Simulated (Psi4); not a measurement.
# GeSiH6 (SMILES [SiH3][GeH3]) at HF/cc-pVDZ

What is the energy change on altering one bond length of GeSiH6 at HF/cc-pVDZ? 

The results are computed with Psi4 1.11.

4 further runs of the same task are left out: 2 that didn't finish, 2 set aside as unsound or not needed.

## (1) The molecule

GeSiH6: 8 atoms, total charge 0, spin state singlet. SMILES: `[SiH3][GeH3]`. The shape is that of a PBE0-D4/def2-TZVP optimisation.

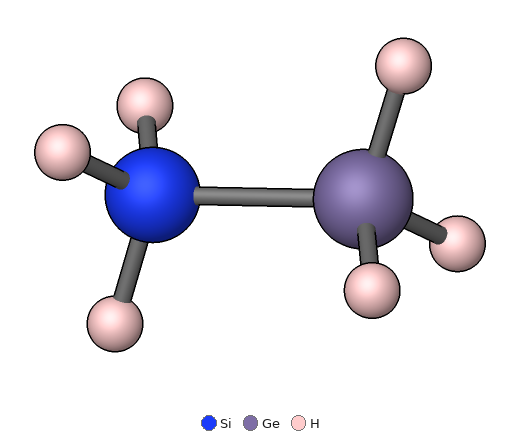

The structure, seen from a chosen angle (silicon blue, germanium purple, hydrogen pink).

## (2) Energy and forces at HF/cc-pVDZ

Input file job.json:

```json
{
 "schema_name": "qcschema_input",
 "schema_version": 1,
 "molecule": {
  "schema_name": "qcschema_molecule",
  "schema_version": 2,
  "symbols": ["Si", "Ge", "H", "H", "H", "H", "H", "H"],
  "geometry": [-0.97642149, 0.73037915, -1.90900133, 1.00098793, -0.74417415, 1.84701831, -3.58084203, 1.61987323, -1.3434063, -1.11645019, -1.33868199, -3.80458561, 0.49284057, 2.86199022, -2.99975125, 1.16992944, 1.38630309, 3.81611294, 3.69309177, -1.68280111, 1.28331301, -0.50890325, -2.9407918, 3.00485351],
  "molecular_charge": 0,
  "molecular_multiplicity": 1,
  "fix_symmetry": "c1"
 },
 "driver": "gradient",
 "model": {
  "method": "scf",
  "basis": "cc-pVDZ"
 },
 "keywords": {
  "reference": "rhf",
  "puream": true,
  "e_convergence": 1e-09,
  "d_convergence": 1e-08,
  "scf_type": "pk",
  "scf_properties": ["LOWDIN_CHARGES", "QUADRUPOLE", "DIPOLE"]
 }
}
```

On the command line:

```bash
$ psi4 --qcschema job.json -n 1 --memory 1600MB
```

stdout, cut to the lines that bear on the results:

```text
[...]
  Running in c1 symmetry.
[...]
  Nuclear repulsion =  172.848354235310609
[...]
  Multiplicity = 1
[...]
  Nalpha       = 26
  Nbeta        = 26
[...]
    Number of basis functions: 75
[...]
   @RHF iter   1: -2367.04641165596331   -3.80396e+00   1.49042e-02 DIIS/ADIIS
[...]
   @RHF iter  10: -2367.74435256341485   -7.27596e-12   3.25526e-09 DIIS
[...]
    Orbital Energies [Eh]
    ---------------------
    Doubly Occupied:
       1A   -405.283952     2A    -68.782720     3A    -52.186973
       4A    -46.275756     5A    -46.275645     6A    -46.275644
       7A     -7.203829     8A     -6.133731     9A     -5.178458
      10A     -5.178458    11A     -5.178285    12A     -4.239493
      13A     -4.239446    14A     -4.239445    15A     -1.645560
      16A     -1.645558    17A     -1.644256    18A     -1.641657
      19A     -1.641655    20A     -0.764235    21A     -0.683023
      22A     -0.495509    23A     -0.495482    24A     -0.462466
      25A     -0.462440    26A     -0.398739
[...]
  @RHF Final Energy: -2367.74435256341485
   => Energetics <=
    Nuclear Repulsion Energy =            172.8483542353106088
    One-Electron Energy =               -3643.8805848915494607
    Two-Electron Energy =                1103.2878780928238029
    Total Energy =                      -2367.7443525634153048
[...]
 Multipole Moments:
 ------------------------------------------------------------------------------------
     Multipole            Electronic (a.u.)      Nuclear  (a.u.)        Total (a.u.)
 ------------------------------------------------------------------------------------
 L = 1.  Multiply by 2.5417464519 to convert [e a0] to [Debye]
 Dipole X            :          4.0220165           -4.0468023           -0.0247858
 Dipole Y            :         -3.0016906            3.0197182            0.0180276
 Dipole Z            :          7.6408029           -7.6876906           -0.0468877
 Magnitude           :                                                    0.0560160
 L = 2.  Multiply by 1.3450342976 to convert [e a0^2] to [Debye ang]
 Quadrupole XX       :        -95.9038572           68.7143752          -27.1894819
 Quadrupole XY       :         35.3050967          -35.1772691            0.1278276
[...]
  -Total Gradient:
     Atom            X                  Y                   Z
    ------   -----------------  -----------------  -----------------
       1        0.003336572237    -0.002407305139     0.006180335452
       2       -0.003587325141     0.002666265918    -0.006711161897
       3        0.000491451768    -0.000184749624    -0.000032207827
       4        0.000051521962     0.000348444820     0.000387862648
       5       -0.000264221792    -0.000439188557     0.000285585033
       6        0.000003291370    -0.000148923524    -0.000119259945
       7       -0.000135049261     0.000044517974     0.000039361471
       8        0.000103758826     0.000120938137    -0.000030514936
[...]
```

The result, in JSON:

```text
{
 "driver": "gradient",
 "model": {
  "method": "scf",
  "basis": "cc-pVDZ"
 },
 "success": true,
 "return_result": [0.003336572237040241, -0.00240730513877032, 0.006180335452403166, -0.0035873251410901558, 0.002666265917657021, -0.006711161896671924, 0.0004914517677679087, -0.00018474962385575666, -3.220782720798898e-05, 5.152196154909611e-05, 0.00034844482044280034, 0.0003878626481211289, -0.0002642217917641493, -0.00043918855656180367, 0.0002855850333064458, 3.2913698325108542e-06, -0.0001489235244193643, -0.00011925994519632055, -0.00013504926132509865, 4.451797350235598e-05, 3.9361471412723004e-05, 0.00010375882636094735, 0.0001209381371506113, -3.0514936184278252e-05],
 "properties": {
  "calcinfo_nbasis": 75,
  "calcinfo_nmo": 75,
  "calcinfo_nalpha": 26,
  "calcinfo_nbeta": 26,
  "calcinfo_natom": 8,
  "nuclear_repulsion_energy": 172.8483542353106,
  "return_energy": -2367.744352563415,
  "return_gradient": [0.003336572237040241, -0.00240730513877032, 0.006180335452403166, -0.0035873251410901558, 0.002666265917657021, -0.006711161896671924, 0.0004914517677679087, -0.00018474962385575666, -3.220782720798898e-05, 5.152196154909611e-05, 0.00034844482044280034, 0.0003878626481211289, -0.0002642217917641493, -0.00043918855656180367, 0.0002855850333064458, 3.2913698325108542e-06, -0.0001489235244193643, -0.00011925994519632055, -0.00013504926132509865, 4.451797350235598e-05, 3.9361471412723004e-05, 0.00010375882636094735, 0.0001209381371506113, -3.0514936184278252e-05],
  "scf_one_electron_energy": -3643.8805848915495,
  "scf_two_electron_energy": 1103.2878780928238,
  "scf_dipole_moment": [-0.024785835152336233, 0.018027605292528115, -0.04688773831257098],
  "scf_total_energy": -2367.744352563415,
  "scf_total_gradient": [0.003336572237040241, -0.00240730513877032, 0.006180335452403166, -0.0035873251410901558, 0.002666265917657021, -0.006711161896671924, 0.0004914517677679087, -0.00018474962385575666, -3.220782720798898e-05, 5.152196154909611e-05, 0.00034844482044280034, 0.0003878626481211289, -0.0002642217917641493, -0.00043918855656180367, 0.0002855850333064458, 3.2913698325108542e-06, -0.0001489235244193643, -0.00011925994519632055, -0.00013504926132509865, 4.451797350235598e-05, 3.9361471412723004e-05, 0.00010375882636094735, 0.0001209381371506113, -3.0514936184278252e-05],
  "scf_iterations": 10
 }
}
```

Run time: 46 s. Hardware: 1 thread of Intel Xeon 6975P-C (Granite Rapids), shared host; peak memory 0.47 GiB.

## (3) The distorted shape: the energy at HF/cc-pVDZ

Input file geh6si.dat:

```
memory 1.6 GB

molecule {
  0 1
  Si
  Ge 1 2.377893
  H 1 1.4868 2 110.09232
  H 1 1.486777 3 108.82988 2 120.79651
  H 1 2.2299 4 108.83763 3 -118.46532
  H 2 1.537786 1 110.57223 4 179.66692
  H 2 1.537914 6 108.322 1 121.31611
  H 2 1.537848 6 108.32378 7 117.29583
  symmetry c1
}

set puream true
set e_convergence 1e-09
set d_convergence 1e-08
set scf_type pk

E, wfn = energy("scf/cc-pVDZ", return_wfn=True)
oeprop(wfn, "QUADRUPOLE", "DIPOLE", "LOWDIN_CHARGES", title="SCF")
```

On the command line:

```bash
$ psi4 -i geh6si.dat -o geh6si.out -n 1
```

geh6si.out, cut to the lines that bear on the results:

```text
[...]
  Running in c1 symmetry.
[...]
  Nuclear repulsion =  170.256900189455706
[...]
  Multiplicity = 1
[...]
  Nalpha       = 26
  Nbeta        = 26
[...]
    Number of basis functions: 75
[...]
   @RHF iter   1: -2366.95694800140473   -3.91336e+00   1.49325e-02 DIIS/ADIIS
[...]
   @RHF iter  10: -2367.66479344818663   -1.22782e-11   5.18796e-09 DIIS
[...]
    Orbital Energies [Eh]
    ---------------------
    Doubly Occupied:
       1A   -405.295202     2A    -68.829150     3A    -52.198120
       4A    -46.286970     5A    -46.286780     6A    -46.286766
       7A     -7.214962     8A     -6.172578     9A     -5.189683
      10A     -5.189473    11A     -5.189435    12A     -4.278178
      13A     -4.278167    14A     -4.277890    15A     -1.656548
      16A     -1.656509    17A     -1.655773    18A     -1.652807
      19A     -1.652734    20A     -0.766833    21A     -0.677706
      22A     -0.509069    23A     -0.482404    24A     -0.471437
      25A     -0.424104    26A     -0.372963
[...]
  @RHF Final Energy: -2367.66479344818663
   => Energetics <=
    Nuclear Repulsion Energy =            170.2569001894557061
    One-Electron Energy =               -3637.9389044827948965
    Two-Electron Energy =                1100.0172108451524764
    Total Energy =                      -2367.6647934481866287
[...]
 Multipole Moments:
 ------------------------------------------------------------------------------------
     Multipole            Electronic (a.u.)      Nuclear  (a.u.)        Total (a.u.)
 ------------------------------------------------------------------------------------
 L = 1.  Multiply by 2.5417464519 to convert [e a0] to [Debye]
 Dipole X            :         -1.0470912            0.5896288           -0.4574624
 Dipole Y            :          0.6028844           -0.3391652            0.2637193
 Dipole Z            :          9.7030805           -9.4457489            0.2573316
 Magnitude           :                                                    0.5874004
 L = 2.  Multiply by 1.3450342976 to convert [e a0^2] to [Debye ang]
 Quadrupole XX       :        -56.5840456           28.0525471          -28.5314985
 Quadrupole XY       :          4.4826493           -3.7553272            0.7273221
[...]
```

It took 12 s on 1 thread of Intel Xeon 6975P-C (Granite Rapids), shared host; peak memory 0.47 GiB.

## (4) Outcome

Level: HF/cc-pVDZ.

```
                                                          quantity           value
                                         first shape: total energy  -2367.74435 Eh
                                        first shape: dipole moment          0.14 D
                                          first shape: HOMO energy       -10.85 eV
                                          first shape: LUMO energy         3.88 eV
                                        first shape: HOMO–LUMO gap        14.73 eV
                             first shape: largest force on an atom      0.415 eV/Å
                                     distorted shape: total energy  -2367.66479 Eh
                                    distorted shape: dipole moment          1.49 D
                                      distorted shape: HOMO energy       -10.15 eV
                                      distorted shape: LUMO energy         1.65 eV
                                    distorted shape: HOMO–LUMO gap        11.80 eV
energy change with the Si1–H5 bond stretched from 1.487 to 2.230 Å        2.165 eV
```

**Reading.** With the Si1–H5 bond stretched from 1.487 to 2.230 Å the energy rises by 2.16 eV (209 kJ/mol). The first shape isn't relaxed at this level, so the change isn't measured from a minimum. The largest force (first shape) is 0.41 eV/Å: the shape isn't a stationary point for this species at this level.
